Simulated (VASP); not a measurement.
# Germanene and its bilayer, part 3 of 5

Aim: relax germanene, place its levels against the vacuum, then find how two sheets stack and bind.

VASP 6.6.1, plane waves and PAW; the level of theory is named at each step.

So far. Step 6 (The slab in a field, field 0.1): Energy at zero smearing: -5.31011 eV.

### Step 7. With spin-orbit coupling

This step: optB86b-vdW, spin-orbit coupling; plane waves and PAW (Ge) (VASP 6.6.1).

For heavy elements spin-orbit coupling shifts the highest filled levels.

The input, INCAR:

```
SYSTEM = Ge
PREC = Normal
ENCUT = 350
EDIFF = 1E-06
NELM = 120
ISMEAR = 0
SIGMA = 0.03
LREAL = .FALSE.
ALGO = Fast
GGA = MK
AGGAC = 0
LUSE_VDW = .TRUE.
PARAM1 = 0.1234
PARAM2 = 1
LASPH = .TRUE.
LNONCOLLINEAR = .TRUE.
MAGMOM = 0 0 0 0 0 0
NBANDS = 20
GGA_COMPAT = .FALSE.
LSORBIT = .TRUE.
LWAVE = .FALSE.
LCHARG = .FALSE.
KPAR = 4
IDIPOL = 3
LDIPOL = .TRUE.
DIPOL = 0.5 0.5 0.5
```

The input, POSCAR:

```
Ge
1.0
    4.0461999356      0.0000000000      0.0000000000
   -2.0230999678      3.5041119331      0.0000000000
    0.0000000000      0.0000000000     22.0000000000
Ge
2
Direct
    0.3333333333      0.6666666667      0.4838564851
    0.6666666667      0.3333333333      0.5161435149
```

The input, KPOINTS:

```
Automatic mesh
0
Gamma
9 9 1
0 0 0
```

The input, KPOINTS_OPT:

```
Line mode
14
Line-mode
Reciprocal
  0.00000000   0.00000000   0.00000000 GAMMA
  0.50000000   0.00000000   0.00000000 M

  0.50000000   0.00000000   0.00000000 M
  0.33333333   0.33333333   0.00000000 K

  0.33333333   0.33333333   0.00000000 K
  0.00000000   0.00000000   0.00000000 GAMMA
```

The projector-augmented-wave data sets are Ge (PBE family, release 64).

Command:

```bash
$ mpirun -np 4 vasp_ncl
```

The log of the run:

```text
[... set-up lines as in an earlier step ...]
 entering main loop
       N       E                     dE             d eps       ncg     rms          rms(c)
DAV:   1     0.413424272103E+02    0.41342E+02   -0.15319E+03   480   0.361E+02
DAV:   2    -0.320504796785E+00   -0.41663E+02   -0.37611E+02   708   0.770E+01
DAV:   3    -0.536018362243E+01   -0.50397E+01   -0.49815E+01   604   0.317E+01
DAV:   4    -0.548113410404E+01   -0.12095E+00   -0.12059E+00   720   0.614E+00
DAV:   5    -0.548336523071E+01   -0.22311E-02   -0.22290E-02   636   0.819E-01    0.265E+00
RMM:   6    -0.538710027676E+01    0.96265E-01   -0.47895E-02   502   0.103E+00    0.159E+00
RMM:   7    -0.532838018483E+01    0.58720E-01   -0.13168E-01   585   0.175E+00    0.221E-01
RMM:   8    -0.532814488716E+01    0.23530E-03   -0.68714E-03   649   0.577E-01    0.136E-01
RMM:   9    -0.532401500770E+01    0.41299E-02   -0.24814E-03   633   0.315E-01    0.509E-02
RMM:  10    -0.532382134711E+01    0.19366E-03   -0.50193E-04   675   0.128E-01    0.390E-02
RMM:  11    -0.532160726623E+01    0.22141E-02   -0.11728E-03   678   0.171E-01    0.302E-02
RMM:  12    -0.532157403163E+01    0.33235E-04   -0.30902E-04   661   0.896E-02    0.244E-02
RMM:  13    -0.532218311577E+01   -0.60908E-03   -0.21944E-04   691   0.946E-02    0.897E-03
RMM:  14    -0.532211018667E+01    0.72929E-04   -0.68866E-05   690   0.405E-02    0.112E-02
RMM:  15    -0.532214185634E+01   -0.31670E-04   -0.69453E-06   664   0.144E-02    0.495E-03
RMM:  16    -0.532230713579E+01   -0.16528E-03   -0.50906E-05   713   0.298E-02    0.135E-03
RMM:  17    -0.532233632831E+01   -0.29193E-04   -0.39226E-06   622   0.877E-03    0.821E-04
RMM:  18    -0.532238344512E+01   -0.47117E-04   -0.19183E-05   674   0.132E-02    0.429E-04
RMM:  19    -0.532238454018E+01   -0.10951E-05   -0.14093E-06   615   0.376E-03    0.314E-04
RMM:  20    -0.532238743326E+01   -0.28931E-05   -0.72658E-07   592   0.281E-03    0.149E-04
RMM:  21    -0.532238832285E+01   -0.88959E-06   -0.68994E-07   611   0.252E-03
   1 F= -.53223883E+01 E0= -.53220378E+01  d E =-.700991E-03  mag=     0.0000    -0.0000     0.0000
 Start KPOINTS_OPT (optional k-point list driver)
k-point batch [1-12\42]
       N       E                     dE             ncg
DAV:   1    -0.314999483135E+03   -0.10753E+04      488
DAV:   2    -0.699154204346E+03   -0.38415E+03      732
DAV:   3    -0.757852172576E+03   -0.58698E+02      596
DAV:   4    -0.759293910035E+03   -0.14417E+01      680
DAV:   5    -0.759322841913E+03   -0.28932E-01      640
DAV:   6    -0.759323914377E+03   -0.10725E-02      676
DAV:   7    -0.759323957715E+03   -0.43339E-04      672
DAV:   8    -0.759323959314E+03   -0.15983E-05      612
DAV:   9    -0.759323959351E+03   -0.36848E-07      472
[...]
k-point batch [37-42\42]
       N       E                     dE             ncg
DAV:   1     0.737391496995E+03   -0.28955E+03      240
DAV:   2     0.567171348047E+03   -0.17022E+03      400
DAV:   3     0.538518243556E+03   -0.28653E+02      316
DAV:   4     0.537844262187E+03   -0.67398E+00      344
DAV:   5     0.537830617841E+03   -0.13644E-01      304
DAV:   6     0.537829941551E+03   -0.67629E-03      328
DAV:   7     0.537829926533E+03   -0.15018E-04      336
DAV:   8     0.537829925680E+03   -0.85341E-06      268
```

It took 2.7 min on 4 MPI ranks of Intel Xeon 6975P-C (Granite Rapids), shared host; peak memory 3 GiB; 10 min of CPU time.

OUTCAR, selected parts (step 7):

```text
   k-points           NKPTS =     12   k-points in BZ     NKDIM =     12   number of bands    NBANDS=     20

   NELECT =       8.0000    total number of electrons

 dipolmoment           0.000000      0.000000     -0.000000 electrons x Angstroem

 E-fermi :  -3.4245

 k-point     1 :       0.0000    0.0000    0.0000
  band No.  band energies     occupation
    ...
      4      -6.9778      1.00000
      5      -3.8888      1.00000
      6      -3.8888      1.00000
      7      -3.6932      1.00000
      8      -3.6932      1.00000
      9      -2.8869      0.00000
     10      -2.8869      0.00000
     11      -1.3287      0.00000
     12      -1.3287      0.00000
     13       0.3008      0.00000
    ...

Total vdW correction in eV:      1.8197080

  Total        0.0014012      0.0014012     -0.0065330      0.0000000      0.0000000      0.0000000
  in kB        0.0071974      0.0071974     -0.0335566      0.0000000      0.0000000      0.0000000
  external PRESSURE =      -0.0063873 kB  Pullay stress =       0.0000000 kB

 POSITION                                       TOTAL-FORCE (eV/Angst)
 -----------------------------------------------------------------------------------
     -0.00000      2.33607     10.64484         0.000000      0.000000     -0.001465
      2.02310      1.16804     11.35516        -0.000000      0.000000      0.001465
 -----------------------------------------------------------------------------------
    total drift:                                0.000000     -0.000000      0.000000

  FREE ENERGIE OF THE ION-ELECTRON SYSTEM (eV)
  ---------------------------------------------------
  free  energy   TOTEN  =        -5.3223883228 eV

  energy  without entropy=       -5.3216873317  energy(sigma->0) =       -5.32203783

Total vdW correction in eV:      1.8197083

 vacuum level on the upper side and lower side of the slab         1.156         1.156

 Spin-Orbit-Coupling matrix elements
 Ion:    1  E_soc:     -0.0133452
 Ion:    2  E_soc:     -0.0133452

[... 7 parts as in an earlier step ...]

[... 8 further parts left out ...]
```

This step gave:

```
free energy (TOTEN)               : -5.322 eV
energy at zero smearing           : -5.322 eV
metallic                          : no
least gap on mesh and path        : 0.02510 eV
least direct gap on mesh and path : 0.02510 eV
dipole moment                     : 0, 0, 0 e·Å
```

On-site spin-orbit energy by atom:

```tsv
atom	on-site spin-orbit energy (eV)
Ge1	-0.0133
Ge2	-0.0133
```

The electronic bands at the labelled points (eV, zero at the valence-band top; v1 is the highest filled band, c1 the lowest empty one):

```tsv
point	v4	v3	v2	v1	c1	c2	c3	c4
Γ	-0.45	-0.45	-0.26	-0.26	0.55	0.55	2.11	2.11
M	-1.87	-1.87	-1.14	-1.14	0.69	0.69	1.73	1.73
K	-3.59	-3.59	0.00	0.00	0.03	0.03	4.35	4.35
Γ	-0.45	-0.45	-0.26	-0.26	0.55	0.55	2.11	2.11
```

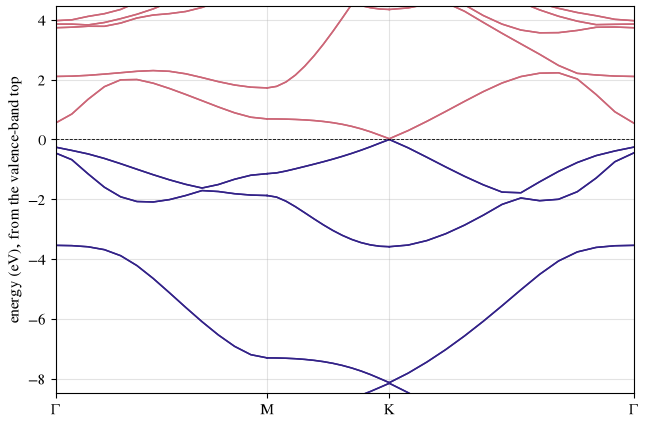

Electronic bands along the path; lines of filled and empty bands in two colours.

On this path the gap is direct, 0.03 eV, with the valence top at K and the conduction bottom at K.

### Step 8. A rigid stacking

This step: optB86b-vdW; plane waves and PAW (Ge) (VASP 6.6.1).

System of this step: bilayer of germanene. The cell holds 4 atoms: 4 Ge. Its edges and angles: a = 4.046 Å, b = 4.046 Å, c = 21.521 Å, α = 90.0°, β = 90.0°, γ = 120.0°. upper sheet same orientation, shifted by (0.00, 0.00). Vacuum lies along c.

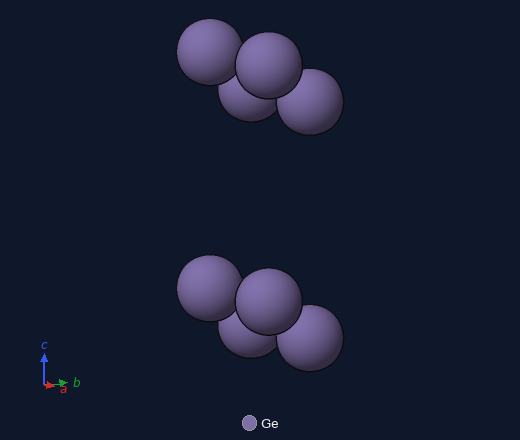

The cell of this step (germanium purple). 2×1×1 cells are drawn.

Two rigid sheets are set at a typed distance in several high-symmetry stackings, to find where to start. The upper sheet is shifted or turned in the plane and never flipped over.

The input, INCAR:

```
SYSTEM = Ge
PREC = Normal
ENCUT = 350
EDIFF = 1E-05
NELM = 120
ISMEAR = 0
SIGMA = 0.03
LREAL = .FALSE.
ALGO = Fast
GGA = MK
AGGAC = 0
LUSE_VDW = .TRUE.
PARAM1 = 0.1234
PARAM2 = 1
LASPH = .TRUE.
NBANDS = 14
LORBIT = 11
LWAVE = .FALSE.
LCHARG = .FALSE.
KPAR = 4
IDIPOL = 3
LDIPOL = .TRUE.
DIPOL = 0.5 0.5 0.5
```

The input, POSCAR:

```
Ge
1.0
    4.0461999356      0.0000000000      0.0000000000
   -2.0230999678      3.5041119331      0.0000000000
    0.0000000000      0.0000000000     21.5206293112
Ge
4
Direct
    0.3333333300      0.6666666700      0.3949698600
    0.6666666700      0.3333333300      0.4279760800
    0.3333333300      0.6666666700      0.5720239200
    0.6666666700      0.3333333300      0.6050301400
```

KPOINTS is that of step 7.

Command:

```bash
$ mpirun -np 4 vasp_std
```

The log of the run:

```text
[banner, memory and clock lines left out]
running    4 mpi-ranks, on    1 nodes
 distrk:  each k-point on    1 cores,    4 groups
 distr:  one band on    1 cores,    1 groups

 POSCAR found type information on POSCAR Ge
 POSCAR found :  1 types and       4 ions
 [... a notice as in an earlier step ...]

 [... a notice as in an earlier step ...]

 LDA part: xc-table for (Slater+PW92), standard interpolation
 POSCAR, INCAR and KPOINTS ok, starting setup
 FFT: planning ... GRIDC
 FFT: planning ... GRID_SOFT
 FFT: planning ... GRID
 WAVECAR not read
 entering main loop
       N       E                     dE             d eps       ncg     rms          rms(c)
DAV:   1     0.774175908165E+02    0.77418E+02   -0.37981E+03   336   0.575E+02
DAV:   2    -0.312387064672E+01   -0.80541E+02   -0.75905E+02   502   0.113E+02
DAV:   3    -0.109581172421E+02   -0.78342E+01   -0.77168E+01   432   0.414E+01
DAV:   4    -0.111406924202E+02   -0.18258E+00   -0.18201E+00   434   0.764E+00
DAV:   5    -0.111451647768E+02   -0.44724E-02   -0.44711E-02   454   0.114E+00    0.370E+00
RMM:   6    -0.109889240734E+02    0.15624E+00   -0.86473E-02   345   0.140E+00    0.222E+00
RMM:   7    -0.109061034458E+02    0.82821E-01   -0.22493E-01   406   0.230E+00    0.200E-01
RMM:   8    -0.109059343276E+02    0.16912E-03   -0.15123E-02   410   0.776E-01    0.124E-01
RMM:   9    -0.109039714043E+02    0.19629E-02   -0.48761E-03   423   0.381E-01    0.374E-02
RMM:  10    -0.109034661426E+02    0.50526E-03   -0.12513E-03   445   0.158E-01    0.265E-02
RMM:  11    -0.109022483951E+02    0.12177E-02   -0.11413E-03   442   0.109E-01    0.178E-02
RMM:  12    -0.109022091400E+02    0.39255E-04   -0.17118E-04   395   0.533E-02    0.968E-03
RMM:  13    -0.109019069556E+02    0.30218E-03   -0.11465E-04   356   0.554E-02    0.516E-03
RMM:  14    -0.109019044794E+02    0.24762E-05   -0.20664E-05   337   0.188E-02
   1 F= -.10901904E+02 E0= -.10901737E+02  d E =-.334716E-03
```

The job ended after 36 s (4 MPI ranks; peak memory 1.7 GiB).

Parts of OUTCAR (step 8):

```text
   k-points           NKPTS =     12   k-points in BZ     NKDIM =     12   number of bands    NBANDS=     14

   ENCUT  =  350.0 eV  25.72 Ry    5.07 a.u.   6.17  6.17 32.83*2*pi/ulx,y,z

   NELECT =      16.0000    total number of electrons

 E-fermi :  -2.4120

 k-point     1 :       0.0000    0.0000    0.0000
  band No.  band energies     occupation
    ...
      4      -5.1671      2.00000
      5      -2.8578      2.00000
      6      -2.8578      2.00000
      7      -2.5961      2.00000
      8      -2.5961      2.00000
      9      -1.8729      0.00000
     10      -1.8344      0.00000
     11      -0.1708      0.00000
     12       1.3829      0.00000
     13       1.3847      0.00000
    ...

Total vdW correction in eV:      3.1621684

  Total        0.6194094      0.6194094     -0.7193366      0.0000000     -0.0000000      0.0000000
  in kB        3.2524311      3.2524311     -3.7771346      0.0000000     -0.0000000      0.0000000
  external PRESSURE =       0.9092426 kB  Pullay stress =       0.0000000 kB

 POSITION                                       TOTAL-FORCE (eV/Angst)
 -----------------------------------------------------------------------------------
     -0.00000      2.33607      8.50000         0.000000     -0.000000     -0.150412
      2.02310      1.16804      9.21031         0.000000     -0.000000      0.448744
     -0.00000      2.33607     12.31031        -0.000000      0.000000     -0.448744
      2.02310      1.16804     13.02063         0.000000      0.000000      0.150412
 -----------------------------------------------------------------------------------
    total drift:                                0.000000     -0.000000      0.000000

  FREE ENERGIE OF THE ION-ELECTRON SYSTEM (eV)
  ---------------------------------------------------
  free  energy   TOTEN  =       -10.9019044794 eV

  energy  without entropy=      -10.9015697638  energy(sigma->0) =      -10.90173712

Total vdW correction in eV:      3.1623324

 vacuum level on the upper side and lower side of the slab         1.563         1.563

[... 2 parts as in an earlier step ...]

[... 14 further parts left out ...]
```

The gap is read on the k-mesh alone, so it is an upper bound where the band edges lie off the mesh.

Numbers from this step:

```yaml
electronic_cycles: 14
electrons: 16
free_energy_toten: -10.90 eV
energy_at_zero_smearing: -10.90 eV
fermi_energy: -2.412 eV
gap_on_the_k_mesh: 0.09200 eV
least_direct_gap_on_the_k_mesh: 0.1663 eV
```

Force by atom:

```tsv
atom	x (eV/Å)	y (eV/Å)	z (eV/Å)	size
Ge1	0.000	0.000	-0.150	0.150
Ge2	0.000	0.000	0.449	0.449
Ge3	0.000	0.000	-0.449	0.449
Ge4	0.000	0.000	0.150	0.150
```

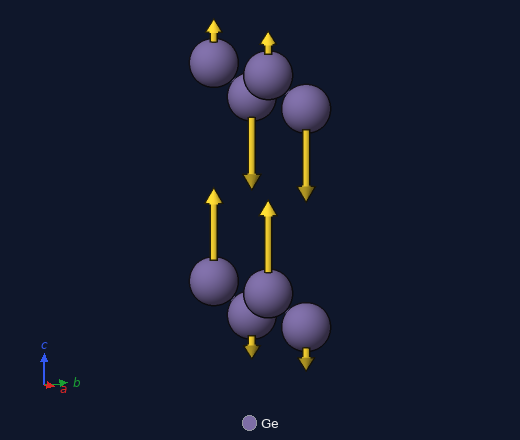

Force as arrows, the longest 0.449 eV/Å. 2×1×1 cells are drawn.

Energy at zero smearing: -10.90174 eV.

### Step 9. A rigid stacking

INCAR is that of step 8.

POSCAR: that of step 8 with these lines changed.

```diff
@@ -10,3 +10,3 @@
     0.6666666700      0.3333333300      0.4279760800
-    0.3333333300      0.6666666700      0.5720239200
-    0.6666666700      0.3333333300      0.6050301400
+    0.6666666700      0.3333333300      0.5720239200
+    0.0000000000      1.0000000000      0.6050301400
```

KPOINTS is that of step 8.

Command:

```bash
$ mpirun -np 4 vasp_std
```

The log of the run:

```text
[... set-up lines as in an earlier step ...]
 entering main loop
       N       E                     dE             d eps       ncg     rms          rms(c)
DAV:   1     0.773005657576E+02    0.77301E+02   -0.37947E+03   336   0.576E+02
DAV:   2    -0.399388021620E+01   -0.81294E+02   -0.77113E+02   554   0.114E+02
DAV:   3    -0.112931457755E+02   -0.72993E+01   -0.72075E+01   414   0.404E+01
DAV:   4    -0.114559184135E+02   -0.16277E+00   -0.16244E+00   486   0.716E+00
[...]
RMM:  14    -0.112148212612E+02   -0.20842E-04   -0.43027E-05   354   0.310E-02    0.214E-03
RMM:  15    -0.112148576609E+02   -0.36400E-04   -0.17937E-05   340   0.145E-02    0.892E-04
RMM:  16    -0.112148631100E+02   -0.54491E-05   -0.10981E-05   309   0.941E-03
   1 F= -.11214863E+02 E0= -.11214445E+02  d E =-.835836E-03
```

Wall time 43 s (4 MPI ranks); peak memory 1.6 GiB; 2.5 min of CPU time.

OUTCAR, selected parts (step 9):

```text
  Total        0.4728465      0.4728465     -1.1954421      0.0000000     -0.0000000      0.0000000
  in kB        2.4828498      2.4828498     -6.2770970      0.0000000     -0.0000000      0.0000000
  external PRESSURE =      -0.4371325 kB  Pullay stress =       0.0000000 kB

 POSITION                                       TOTAL-FORCE (eV/Angst)
 -----------------------------------------------------------------------------------
     -0.00000      2.33607      8.50000        -0.000000     -0.000000     -0.116101
      2.02310      1.16804      9.21031         0.000000     -0.000000      0.550498
      2.02310      1.16804     12.31031        -0.000000      0.000000     -0.550498
      0.00000      0.00000     13.02063         0.000000      0.000000      0.116101
 -----------------------------------------------------------------------------------
    total drift:                               -0.000002      0.000001     -0.000044

  FREE ENERGIE OF THE ION-ELECTRON SYSTEM (eV)
  ---------------------------------------------------
  free  energy   TOTEN  =       -11.2148631100 eV

  energy  without entropy=      -11.2140272736  energy(sigma->0) =      -11.21444519

[... 2 parts as in an earlier step ...]

[... 1 further part left out ...]
[key lines of the parts left out:]
E-fermi :  -2.3225
```

Energy at zero smearing: -11.21445 eV.

### Step 10. A rigid stacking

INCAR is that of step 9.

POSCAR: that of step 9 with these lines changed.

```diff
@@ -10,3 +10,3 @@
     0.6666666700      0.3333333300      0.4279760800
-    0.6666666700      0.3333333300      0.5720239200
-    0.0000000000      1.0000000000      0.6050301400
+    1.0000000000      0.0000000000      0.5720239200
+    0.3333333300      0.6666666700      0.6050301400
```

KPOINTS is that of step 9.

Command:

```bash
$ mpirun -np 4 vasp_std
```

The log of the run:

```text
[... set-up lines as in an earlier step ...]
 entering main loop
       N       E                     dE             d eps       ncg     rms          rms(c)
DAV:   1     0.773397005460E+02    0.77340E+02   -0.38012E+03   336   0.576E+02
DAV:   2    -0.338259742780E+01   -0.80722E+02   -0.76182E+02   516   0.114E+02
DAV:   3    -0.110196959589E+02   -0.76371E+01   -0.75538E+01   444   0.413E+01
DAV:   4    -0.111944734332E+02   -0.17478E+00   -0.17453E+00   460   0.750E+00
[...]
RMM:  12    -0.109411293545E+02    0.74667E-04   -0.20243E-04   407   0.622E-02    0.864E-03
RMM:  13    -0.109408266572E+02    0.30270E-03   -0.11618E-04   367   0.560E-02    0.300E-03
RMM:  14    -0.109408356998E+02   -0.90426E-05   -0.35831E-05   351   0.287E-02
   1 F= -.10940836E+02 E0= -.10940418E+02  d E =-.835836E-03
```

Wall time 38 s (4 MPI ranks); peak memory 1.7 GiB; 2.3 min of CPU time.

OUTCAR, selected parts (step 10):

```text
  Total        0.0172696      0.0172696     -0.0625688      0.0000000      0.0000000     -0.0000000
  in kB        0.0906800      0.0906800     -0.3285400      0.0000000      0.0000000     -0.0000000
  external PRESSURE =      -0.0490600 kB  Pullay stress =       0.0000000 kB

 POSITION                                       TOTAL-FORCE (eV/Angst)
 -----------------------------------------------------------------------------------
     -0.00000      2.33607      8.50000        -0.000000      0.000000     -0.094514
      2.02310      1.16804      9.21031         0.000000      0.000000      0.155847
      0.00000      0.00000     12.31031        -0.000000     -0.000000     -0.155847
     -0.00000      2.33607     13.02063         0.000000     -0.000000      0.094514
 -----------------------------------------------------------------------------------
    total drift:                                0.000001     -0.000001     -0.000022

  FREE ENERGIE OF THE ION-ELECTRON SYSTEM (eV)
  ---------------------------------------------------
  free  energy   TOTEN  =       -10.9408356998 eV

  energy  without entropy=      -10.9399998634  energy(sigma->0) =      -10.94041778

[... 2 parts as in an earlier step ...]

[... 1 further part left out ...]
[key lines of the parts left out:]
E-fermi :  -2.3645
```

Energy at zero smearing: -10.94042 eV.

(Part 3 of 5 ends here.)

[Lines on the potential files, build, host, timing and source positions are cut from VASP's logs without a mark.]

[Logs are printed without paths, hosts, clocks, repeated set-up lines and the standing remarks that a program may print on its own settings, such as how far it seeks lower states.]

[Hosts, paths, dates, database ids (printed as entryN), source tags and the programs' standing remarks are cut or masked in the printed files.]

[Runs that stopped without an error message from VASP are left out.]

[In band tables of VASP the shares of atoms and orbitals are scaled to a sum of 1 inside the atoms' spheres.]
